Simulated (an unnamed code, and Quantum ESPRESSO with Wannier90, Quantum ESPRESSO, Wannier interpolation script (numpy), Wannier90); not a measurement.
## 1 ML Fe on Ta(001), 1 substrate layers: Hall conductivities by two programs

The same cell of 1 ML Fe on Ta(001), 1 substrate layers goes through two programs. Which numbers are robust?

Program: unnamed code, and Quantum ESPRESSO with Wannier90. Level of theory: PBE, plane waves, spinors with spin–orbit coupling; Wannier interpolation. Results are calculated unless marked as measured.

### Step 1. Set-up

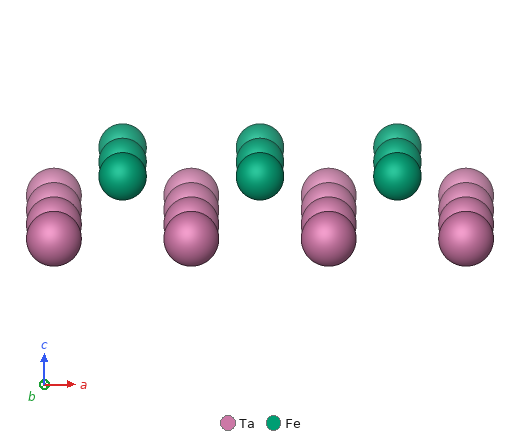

The starting structure, seen nearly edge on (tantalum pink, iron teal). 3×3×1 cells are drawn. Some periodic images of atoms are drawn too.

The cell holds 2 atoms: 1 Ta and 1 Fe. Cell: a = 3.303 Å, b = 3.303 Å, c = 15.335 Å, α = 90.0°, β = 90.0°, γ = 90.0°. pseudomorphic film on a typed substrate lattice, hard-sphere layer spacings, unrelaxed, 14 A of vacuum. Vacuum lies along c.

As a file:

```cif
data_structure
_symmetry_space_group_name_H-M 'P 1'
_symmetry_Int_Tables_number 1
_cell_length_a 3.3026
_cell_length_b 3.3026
_cell_length_c 15.3353
_cell_angle_alpha 90.000
_cell_angle_beta 90.000
_cell_angle_gamma 90.000
_cell_volume 167.26
loop_
_atom_site_label
_atom_site_type_symbol
_atom_site_fract_x
_atom_site_fract_y
_atom_site_fract_z
_atom_site_occupancy
Ta1 Ta 0.00000 0.00000 0.45646 1
Fe2 Fe 0.50000 0.50000 0.54354 1
```

 

### Step 2. SCF on spinors, the unnamed code

Anomalous and spin Hall currents need spin–orbit coupling here, so the states are spinors from the start. The run fixes the density and the energy scale for the windows of the Wannier step. With the coupling on, the direction of the moments lowers the symmetry and decides which components may be finite. A path through the zone is solved too, as a test for the model.

Starting order: parallel moments, majority spin along (0.00, 0.00, 1.00).

input.yaml reads:

```yaml
crystal:
  lattice:
    - [3.30256, 0.0, 0.0]
    - [0.0, 3.30256, 0.0]
    - [0.0, 0.0, 15.33526]
  atoms:
    - { symbol: Ta, position: [0.0, 0.0, 0.456464] }
    - { symbol: Fe, position: [0.5, 0.5, 0.543536], spin: 2.8, spin_axis: [0.0, 0.0, 1.0] }
kpoints:
  mp_grid: { grid: [6, 6, 1] }
  band_path:
    path: [[0.0, 0.0, 0.0], [0.0, 0.5, 0.0], [0.5, 0.5, 0.0], [0.0, 0.0, 0.0]]
    npoints: 15
scf:
  occupations: { method: gaussian, width: 0.15 }
  n_extra_bands: 25
  max_iter: 120
hamiltonian:
  xc: pbe
  pseudopotentials: { kind: nc_fr }
magnetization:
  noncollinear: true
  spin_orbit: true
basis:
  ecutwfc: 980.0
  xc_grid: 4
output:
  write_bands: true
  eigenvalues: true
checkpoint:
  write: ck
```

On the command line:

```console
$ dft run input.yaml --threads 2 --pin off --max-ram 6144MiB --backend cpu --events-out ev --progress --plain --runs-dir out
```

Numbers of over 12 decimals in the logs are rounded to 6 here.

Output:

```text
Warning: basis.ecutwfc = 980 eV is below the records' recommended 1224.512381 eV, and the density's cutoff is lower with it unless basis.ecutrho_ratio is high enough to keep the records' density cutoff: compare with a run at a higher cutoff
scf.n_extra_bands = 25 over 29 filled bands (N_el = 29.0): the run solves 54 bands
Engine: dft, aarch64-unknown-linux-gnu
Pseudopotentials: kind: nc_fr
[...]
k-point 0: bands = [... 25 lower, -1.1355, -0.2880, -0.2322, -0.1443, 0.0200, 0.1723, 0.4217, 0.7898, ... 21 higher]
  k-point 1: bands = [... 25 lower, -0.7515, -0.4797, -0.4210, -0.1169, 0.0561, 0.1817, 0.4055, 0.8756, ... 21 higher]
  k-point 2: bands = [... 25 lower, -0.8038, -0.8005, -0.5393, -0.3095, 0.2676, 0.4064, 0.6718, 1.3986, ... 21 higher]
  k-point 9: bands = [... 25 lower, -1.2428, -0.3739, -0.2405, 0.1795, 0.2878, 1.0638, 1.3944, 1.5062, ... 21 higher]
[key lines of the parts left out:]
SCF converged after 27 iterations
Magnetization: |M| = 1.6230 μB,  M = (-0.0000, +0.0000, +1.6230) μB
Free energy (F): -5181.358093 eV
Fermi energy:    0.052488 eV
```

It took 5.1 min on 2 threads of Arm Neoverse V2, shared host; peak memory 2.2 GiB; 10 min of CPU time.

This step gave:

```yaml
fermi_energy: 0.05249 eV
magnetization: 1.623 μB
```

The run ends ferrimagnetic, in the typed pattern.

The cutoff lies under the one recommended for these potentials, to save time; total energies need not be converged at it.

### Step 3. Overlaps and projections

The dense sums are done on a tight-binding model made from this coarse mesh. The frozen window covers the Fermi energy, where the model has to be best; the outer window reaches high to give the trial orbitals states to project on.

Trial orbitals: Ta 6s, Ta 6p, Ta 5d, Fe 4s, Fe 4p and Fe 3d (36 spinor functions). The windows are counted from the Fermi energy of the run before: outer to 38.0 eV above it, frozen to 3.0 eV.

input.yaml, the sections that differ from step 2:

```yaml
kpoints:
  mp_grid: { grid: [6, 6, 1] }
checkpoint:
  read: ck
  post_process_only: true
output:
  wannier:
    kmesh: [4, 4, 1]
    projections:
      - { species: Ta, l: s, shell: 6 }
      - { species: Ta, l: p, shell: 6 }
      - { species: Ta, l: d, shell: 5 }
      - { species: Fe, l: s, shell: 4 }
      - { species: Fe, l: p, shell: 4 }
      - { species: Fe, l: d, shell: 3 }
    seedname: w
    disentanglement: { window: [-6.12, 38.05], frozen_window: [-6.12, 3.05] }
# crystal, scf, hamiltonian, magnetization, basis: as in step 2
```

Output:

```text
[...]
Ta: the file doesn't list 6p, so it is added from the neutral free atom
Fe: the file doesn't list 4p, so it is added from the neutral free atom
[...]
Crystal: 2 atoms, lattice volume = 167.260 Å³
Basis set: ecut = 980 eV, 11691 PW (Γ), exchange–correlation on 144×144×640 points (64 copies of the dense FFT grid, shifted against one another)
[...]
--- Band table (eV; the first three rows and the last of 10) ---
  k-point 0: bands = [... 25 lower, -1.1355, -0.2880, -0.2322, -0.1443, 0.0200, 0.1723, 0.4217, 0.7898, ... 21 higher]
  k-point 1: bands = [... 25 lower, -0.7515, -0.4797, -0.4210, -0.1169, 0.0561, 0.1817, 0.4055, 0.8756, ... 21 higher]
  k-point 2: bands = [... 25 lower, -0.8038, -0.8005, -0.5393, -0.3095, 0.2676, 0.4064, 0.6718, 1.3986, ... 21 higher]
  k-point 9: bands = [... 25 lower, -1.2428, -0.3739, -0.2405, 0.1795, 0.2878, 1.0638, 1.3944, 1.5062, ... 21 higher]
[key lines of the parts left out:]
Magnetization: |M| = 1.6230 μB,  M = (-0.0000, +0.0000, +1.6230) μB
Free energy (F): -5181.358093 eV
Fermi energy:    0.052488 eV
```

Run time: 9 min. Hardware: 2 threads; peak memory 3.6 GiB; 18 min of CPU time.

The run warns that some states missed the solver's threshold; the test on the path below shows whether that reached the model.

The run wrote the overlaps, projections and energies for the next step.

### Step 4. Sums over the zone

Now the model is summed over the zone. Several meshes show the convergence; the finer ones use the symmetry of the state to skip equivalent points.

A script picks the subspace from the projections, lowers the spread by a short descent, and takes spin and orbital operators from the orthonormalised projections. Pairs of states closer than 0.02 eV are damped in the spin and orbital sums (the key broadening serves the optics alone). Meshes are rounded to multiples of the Wannier mesh, and the results are averaged over the point group, which imposes its zeros and equalities. The tops of the windows are set anew from the energies on the Wannier mesh. The cell holds 15.3 Å along the normal, vacuum included. Logs give S/cm of that cell; tables and results give the sheet's conductance, and components with a current or field along the normal have no meaning. The axis is that of the majority spin, which the programs print as a positive magnetization.

berry.in reads:

```
seed = w
model = projections
fermi_energy = 0.05249
temperature = 300
threads = 2
electrons = 13
moments = -0.000 -0.000 -0.587  0.000 0.000 2.466
meshes = 48 48 1  104 104 1  160 160 1
reduce_mesh = true
outer_window = -6.12 38.04
frozen_window = -6.12 3.05
subspace_iterations = 15
spread_steps = 150
start = atomic
broadening = 0.1
plane = -0.5 -0.5 -0.0  1 0 0  0 1 0
plane_points = 61
node_window = 0.2
node_mesh = 14
tight_binding_limit = true
bands_file = bands.tsv
path = 0 0 0  0 0.5 0  0.5 0.5 0  0 0 0
check_window = 1.5
```

On the command line:

```console
$ python berry.py berry.in
```

Output:

```text
Wannier interpolation of Berry-phase quantities

 bands 225, functions 36, k-points 16 (4 4 1), neighbours 6
 states in the outer window: 174 to 208; frozen: 21 to 24
 subspace: Omega_I = 32.5647 A^2 after 15 iterations; least singular value of the projections 1.14e-01; spread descent 44 steps; share on the trial orbitals 0.9551
 total spread 45.8693 A^2
   n      centre (A)                     spread (A^2)
   1    0.0000    0.0000    7.8638     1.2089
   2    0.0000    0.0000    7.8656     1.1985
   3    0.0000    0.0000    5.6594     1.8091
   4    0.0000    0.0000    5.6804     1.7344
   5    0.0000    0.0000    6.3939     1.9818
   6    0.0000    0.0000    6.4005     1.9653
[...]
sums are averaged over 8 operations of the point group (4 with time reversal)
 Fermi level of the model for 13 electrons at 300 K: 0.0446 eV (-8 meV from the typed one)

 bands on the path within 1.5 eV of the Fermi level: miss against the run's own, r.m.s. 22.7 meV, largest 108 meV (866 levels)
 model ready after 7 s

 anomalous Hall conductivity at the Fermi level (S/cm)
   mesh            T = 0: yz          zx          xy    |  T: yz          zx          xy       seconds   points summed
   48   48    1          0.0         0.0        33.1  |         0.0         0.0       -32.6       2.7      2304
  104  104    1          0.0         0.0         9.2  |         0.0         0.0       -36.2       2.0      1680
  160  160    1          0.0         0.0         3.7  |         0.0         0.0       -37.7       4.3      3696
 mesh 48 48 1: spin Hall z:xy x:yz y:zx     -61.7     -12.4     -51.4; orbital     916.6     -61.4     624.4; Nernst   0.000   0.000  -2.550
 mesh 104 104 1: spin Hall z:xy x:yz y:zx     -61.8     -12.4     -49.7; orbital     916.3     -61.6     624.3; Nernst   0.000   0.000  -2.494
 mesh 160 160 1: spin Hall z:xy x:yz y:zx     -61.9     -12.4     -49.7; orbital     916.4     -61.6     623.9; Nernst   0.000   0.000  -2.507
 without the off-diagonal position elements, mesh 104 104 1, at T:         0.0         0.0       -36.0
 largest part removed by the averaging on the shifted mesh 48 48 1 (noise of model and mesh): ahc 0, shc 8, ohc 7

 at the Fermi level, T = 300 K: states below 13.000, density of states 3.739 /eV a cell
 anomalous Nernst conductivity yz zx xy (A/(m K)):     0.000     0.000    -2.507
 plasma energies xx yy zz (eV):    1.827    1.827    0.000
 spin moment of the model (muB):    0.000    0.000    1.712
 orbital moment about the atoms (muB):   0.0000   0.0000   0.2513
 spin Hall conductivity ((hbar/e) S/cm); rows current, columns field
   x         0.0        0.0        0.0
             0.0        0.0      -12.4
             0.0       49.7        0.0
   y         0.0        0.0       12.4
             0.0        0.0        0.0
           -49.7        0.0        0.0
   z         0.0      -61.9        0.0
            61.9        0.0        0.0
             0.0        0.0        0.0
 orbital (atom-centred) Hall conductivity ((hbar/e) S/cm); rows current, columns field
   x         0.0        0.0        0.0
             0.0        0.0      -61.6
             0.0     -623.9        0.0
   y         0.0        0.0       61.6
             0.0        0.0        0.0
           623.9        0.0        0.0
   z         0.0      916.4        0.0
          -916.4        0.0        0.0
             0.0        0.0        0.0
 Berry curvature dipole D_ab:   0.0000   0.0013   0.0000  -0.0013   0.0000   0.0000   0.0000   0.0000   0.0000

[...]
curvature map on 61 x 61 points: largest |Omega| x y z (A^2)        6.8        6.8       75.8

 touching points of neighbouring bands within 0.2 eV: 0 found (1 s; the search isn't exhaustive)
    k (fractional)              lower band  E-EF (eV)  Chern number

 done after 21 s
```

The job ended after 21 s (2 threads; peak memory 0.41 GiB; 32 s of CPU time).

The model follows the run's bands within 1.5 eV of the Fermi energy to 23 meV r.m.s. and 108 meV at worst, inside the 50 and 400 meV that were set as limits.

On the meshes from coarse to fine the Hall conductance at 300 K reads -0.129, -0.143 and -0.149 e²/h. The last step changes it by about 4 %.

On the meshes from coarse to fine the spin Hall component z:xy at 300 K reads -0.244, -0.245 and -0.245 (hbar/e) e²/h. The last step changes it by under 1 %, so at the Fermi energy the sum has settled for this model.

T = 300 K, mesh [160, 160, 1]. The anomalous Hall conductivity, xy by shift of the Fermi energy, zero at the neutral filling:

```tsv
shift of the Fermi energy (eV)	anomalous Hall conductivity, xy (e²/h)
-1.4	0.172
-1.2	-1.46
-1.0	-0.188
-0.8	0.05
-0.6	0.439
-0.4	0.182
-0.2	-0.53
0.0	-0.149
0.2	-0.274
0.4	2.40
0.6	2.41
0.8	0.299
1.0	2.36
1.2	3.13
1.4	0.509
```

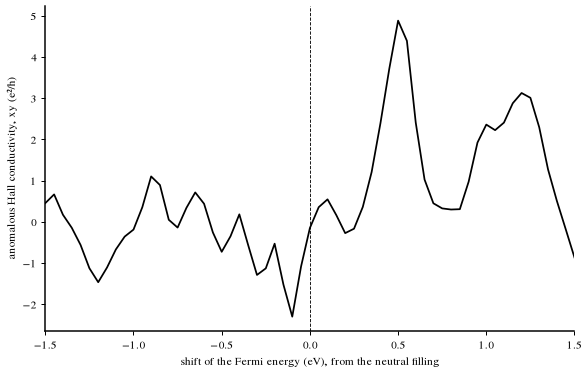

Anomalous Hall conductivity, xy, plotted against shift of the Fermi energy.

T = 300 K, mesh [160, 160, 1]. Spin Hall conductivity, z:xy against shift of the Fermi energy, zero at the neutral filling:

```tsv
shift of the Fermi energy (eV)	spin Hall conductivity, z:xy ((hbar/e) e²/h)
-1.4	0.254
-1.2	0.716
-1.0	0.108
-0.8	0.362
-0.6	-0.0990
-0.4	-0.322
-0.2	-0.593
0.0	-0.245
0.2	-1.27
0.4	-1.73
0.6	-0.476
0.8	0.217
1.0	-0.354
1.2	-0.458
1.4	0.152
```

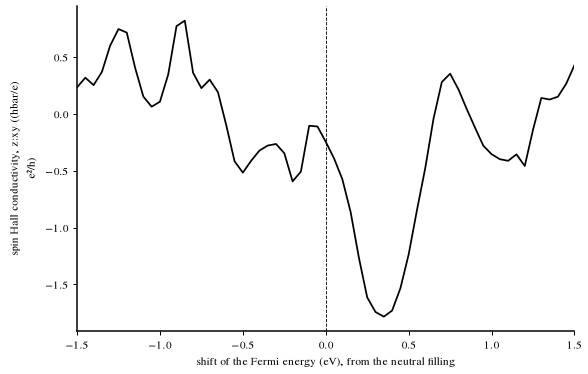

Spin Hall conductivity, z:xy against shift of the Fermi energy.

### Step 5. Self-consistent run, Quantum ESPRESSO

The second program starts from the same cell and the same pattern of moments (typed as fractions of the valence charge, somewhat larger).

Starting order: parallel moments, majority spin along (0.00, 0.00, 1.00).

scf.in reads:

```
&control
  calculation = 'scf', prefix = 'w', outdir = './tmp', pseudo_dir = './pseudo'
/
&system
  ibrav = 0, nat = 2, ntyp = 2
  ecutwfc = 92
  occupations = 'smearing', smearing = 'fd', degauss = 0.003675
  nbnd = 55
  noncolin = .true., lspinorb = .true.
  starting_magnetization(2) = 0.262, angle1(2) = 0.0000, angle2(2) = 0.0000
/
&electrons
  conv_thr = 1e-09, mixing_beta = 0.7, mixing_mode = 'plain', electron_maxstep = 100
/
CELL_PARAMETERS angstrom
 3.30256000 0.00000000 0.00000000
 0.00000000 3.30256000 0.00000000
 0.00000000 0.00000000 15.33526000
ATOMIC_SPECIES
 Ta 1.0 Ta.upf
 Fe 1.0 Fe.upf
ATOMIC_POSITIONS crystal
 Ta 0.00000000 0.00000000 0.45646400
 Fe 0.50000000 0.50000000 0.54353600
K_POINTS automatic
 6 6 1 0 0 0
```

On the command line:

```console
$ OMP_NUM_THREADS=1 mpirun -n 2 pw.x -nk 2 -in scf.in > scf.out
```

Output:

```text
[excerpt: banner, timings and solver notes left out]
Program PWSCF v.7.5 starts
     bravais-lattice index     =            0
     lattice parameter (alat)  =       6.2409  a.u.
     unit-cell volume          =    1128.7277 (a.u.)^3
     number of atoms/cell      =            2
     number of atomic types    =            2
     number of electrons       =        29.00
     number of Kohn-Sham states=           55
[...]
Called by *egterg:
     Called by h_psi:
     General routines
     Parallel routines
=------------------------------------------------------------------------------=
   JOB DONE.
=------------------------------------------------------------------------------=
=------------------------------------------------------------------------------=
   JOB DONE.
=------------------------------------------------------------------------------=
[key lines of the parts left out:]
total magnetization       =    -0.00     0.00     1.62 Bohr mag/cell
!    total energy              =    -380.83523018 Ry
the Fermi energy is     0.0557 ev
convergence has been achieved in  47 iterations
```

Numbers from this step:

- Fermi energy: 0.0557 eV
- magnetization: 0, 0, 1.62 μB
- absolute magnetization: 4.01 μB

The run ends ferrimagnetic, in the typed pattern.

### Step 6. States on the Wannier mesh

This interface needs every point of a uniform mesh, without symmetry, and many empty states for the outer window.

nscf.in reads:

```
&control
  calculation = 'nscf', prefix = 'w', outdir = './tmp', pseudo_dir = './pseudo', verbosity = 'low'
/
&system
  ibrav = 0, nat = 2, ntyp = 2
  ecutwfc = 92
  occupations = 'smearing', smearing = 'fd', degauss = 0.003675
  nbnd = 176
  noncolin = .true., lspinorb = .true.
  starting_magnetization(2) = 0.262, angle1(2) = 0.0000, angle2(2) = 0.0000
  nosym = .true., noinv = .true.
/
&electrons
  conv_thr = 1e-09, mixing_beta = 0.7, mixing_mode = 'plain', electron_maxstep = 100, diago_full_acc = .true.
/
CELL_PARAMETERS angstrom
 3.30256000 0.00000000 0.00000000
 0.00000000 3.30256000 0.00000000
 0.00000000 0.00000000 15.33526000
ATOMIC_SPECIES
 Ta 1.0 Ta.upf
 Fe 1.0 Fe.upf
ATOMIC_POSITIONS crystal
 Ta 0.00000000 0.00000000 0.45646400
 Fe 0.50000000 0.50000000 0.54353600
K_POINTS crystal
16
 0.0000000000 0.0000000000 0.0000000000 0.06250000
 0.0000000000 0.2500000000 0.0000000000 0.06250000
 0.0000000000 0.5000000000 0.0000000000 0.06250000
 ... (the rest of the uniform mesh)
```

On the command line:

```console
$ OMP_NUM_THREADS=1 mpirun -n 2 pw.x -nk 2 -in nscf.in > nscf.out
```

Output:

```text
[excerpt: banner, timings and solver notes left out]
[banner, memory and clock lines left out]
     bravais-lattice index     =            0
     lattice parameter (alat)  =       6.2409  a.u.
     unit-cell volume          =    1128.7277 (a.u.)^3
     number of atoms/cell      =            2
     number of atomic types    =            2
     number of electrons       =        29.00
     number of Kohn-Sham states=          176
     kinetic-energy cutoff     =      92.0000  Ry
     charge density cutoff     =     368.0000  Ry
[...]
26.6970  26.7452  26.9617  27.1429  27.2785  27.3460  27.4456  27.4505
    27.7080  27.7400  28.4031  28.4060  28.5341  28.7618  28.7756  28.8616
    28.8980  29.0440  29.6452  29.6684  29.9190  29.9586  29.9815  30.0839
    30.9102  30.9759  31.2248  31.2617  31.5479  31.6370  31.8500  31.9239
    32.0393  32.0918  32.1427  32.1518  32.3729  32.3921  32.7784  32.9646
     the Fermi energy is     0.0595 ev
     (compare with:     0.0557 eV, computed in scf)
     XML data file, pseudopotentials, collected wavefunctions
```

### Step 7. The interface to Wannier90

Overlaps between neighbouring points give spreads and the position operator; the spin matrices serve the spin current.

pw2wan.in reads:

```
&inputpp
  outdir = './tmp', prefix = 'w', seedname = 'w'
  write_mmn = .true., write_amn = .true., write_spn = .true., spn_formatted = .true.
/
```

On the command line:

```console
$ OMP_NUM_THREADS=1 mpirun -n 2 pw2wannier90.x -in pw2wan.in > pw2wannier90.out
```

Output:

```text
[excerpt: banner, timings and solver notes left out]
[banner, memory and clock lines left out]
     Reading nscf_save data
     ./tmp/w.save/
     IMPORTANT: XC functional enforced from input :
     Exchange-correlation= PBE
                           (   1   4   3   4   0   0   0)
     Any further DFT definition will be discarded
     Please, verify this is what you really want
     Reading collected, re-writing distributed wavefunctions
      Spin CASE ( non-collinear )
  Wannier mode is: standalone
  -----------------
  *** Reading nnkp
  -----------------
[...]
0.000000    0.000000    2.119547  1  1  1    1.000000
[... cut ...]
  *** Compute  A projections
  Number of local k points =       16
  AMN calculated
  ---------------
  *** Compute  M
  ---------------
  Number of local k points =       16
  MMN calculated
  ------------------
  *** Compute  Spin
  ------------------
  Number of local k points =       16
  SPIN calculated
  *** Orbital terms are not computed
  *** SHC terms are not computed
  ----------------
  *** Write bands
  ----------------
  *** Plot info is not printed
  *** Parity info is not printed
  ------------
  *** Stop pp
  ------------
     Internal routines:
     Internal routines:
```

(Continued in part 2 of 2.)

[Logs and program files are shortened in this print: banners, set-up blocks, solver, clock and traceback lines can be left out without a mark of their own.]

[Logs are printed without paths, hosts, clocks, repeated set-up lines and the standing remarks that a program may print on its own settings, such as how far it seeks lower states.]

[Hosts, paths, dates, database ids (printed as entryN), source tags and the programs' standing remarks are cut or masked in the printed files.]

[Where a cell is said to come from a database of computed structures, the database is the Materials Project.]

[Lattice constants of own cells that a recipe calls measured were typed without a cited source.]
